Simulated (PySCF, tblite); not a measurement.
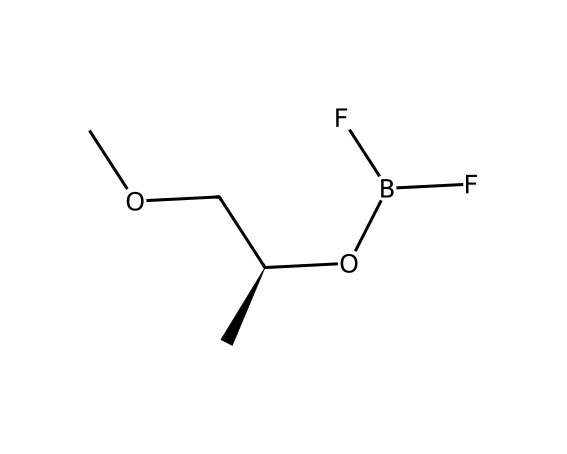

A structural formula.

**Write the SMILES.**

COC[C@H](C)OB(F)F

**What is the molecular formula?**

C4H9BF2O2.

**An optimisation with GFN2-xTB gave a structure of which point group?**

C1.

More results for the same structure follow; atom numbers are the same in all pictures, views and colours differ. The geometry was computed by an optimisation with GFN2-xTB. A GFN2-xTB frequency run at this geometry shows a minimum.

## Electronic properties

A GFN2-xTB frequency run at this geometry shows a minimum. Level of theory: PBE0/pcSseg-1, gas phase (PySCF 2.14.0).

**Estimate the dipole moment.**

3.82 D.

**Estimate the LUMO energy (Kohn–Sham orbital).**

1.32 eV.

**What is the HOMO energy (Kohn–Sham orbital)?**

−7.77 eV.

## NMR shielding

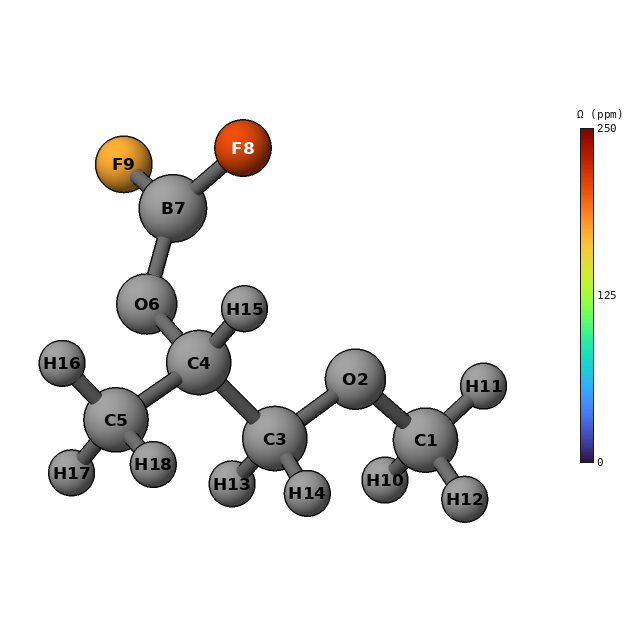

The F atoms are coloured by the span of their shielding tensor. A GFN2-xTB frequency run at this geometry shows a minimum. Method: GIAO PBE0/pcSseg-1 NMR shielding, non-relativistic, gas phase (PySCF 2.14.0). Principal shieldings σ11 ≤ σ22 ≤ σ33, span Ω = σ33 − σ11, skew κ = 3(σiso − σ22)/Ω.

**Which F atom has the most anisotropic shielding?**

F8, with a span of 206 ppm.

Give the shielding tensors of the F atoms.

```csv
atom,σ11,σ22,σ33,σiso,Ω,κ
F8,185.9,351.8,391.7,309.8,205.7,−0.61
F9,192.9,360.9,364.8,306.2,171.9,−0.95
```

Shieldings and span in ppm.

## Quadrupole coupling

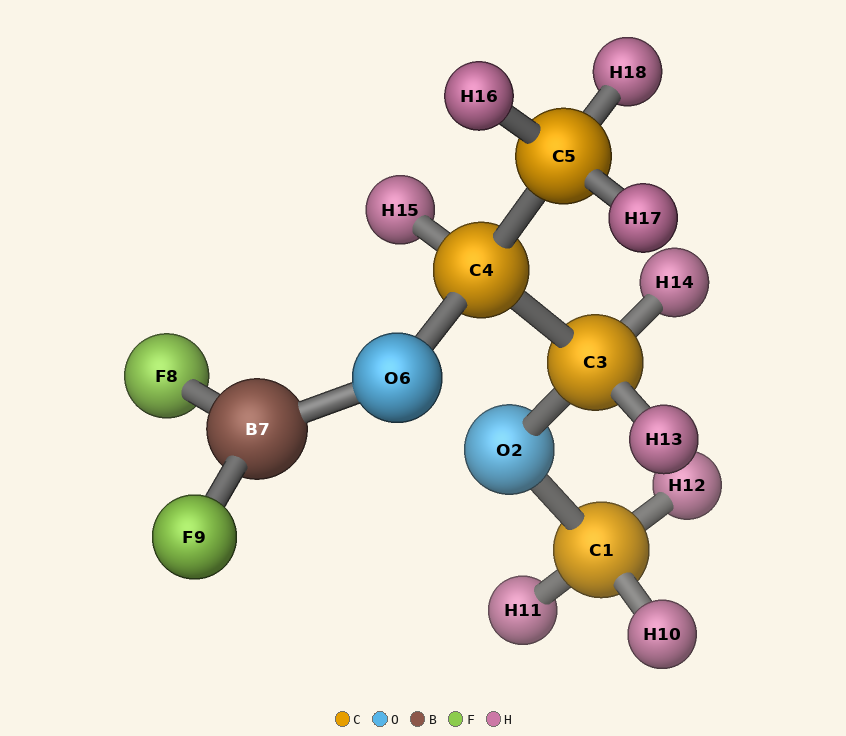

A GFN2-xTB frequency run at this geometry shows a minimum. Electric field gradients from the ground-state density, PBE0/pcSseg-1 (PySCF 2.14.0), non-relativistic apart from any core potentials.

Give the largest field-gradient component, the quadrupole coupling constant and the asymmetry for 17O at O2 (Q = −25.6 mb), 17O at O6 (Q = −25.6 mb), 11B at B7 (Q = 40.59 mb).

```json
{"atom": "O2", "V_zz (a.u.)": "−2.058", "e²qQ/h (MHz)": "12.38", "η": "0.94"}
{"atom": "O6", "V_zz (a.u.)": "1.531", "e²qQ/h (MHz)": "−9.21", "η": "0.08"}
{"atom": "B7", "V_zz (a.u.)": "0.274", "e²qQ/h (MHz)": "2.61", "η": "0.50"}
```

The geometry is semi-empirical. Around B such bond lengths and angles can be off by a tenth of an ångström or more and by several degrees, and values that hang on the shape move with them.

Wall-clock times with 18 atoms in the input: PBE0/pcSseg-1 NMR shielding in PySCF, 60 s, on one thread of Arm Neoverse N1. The hosts were shared, so the times are rough.
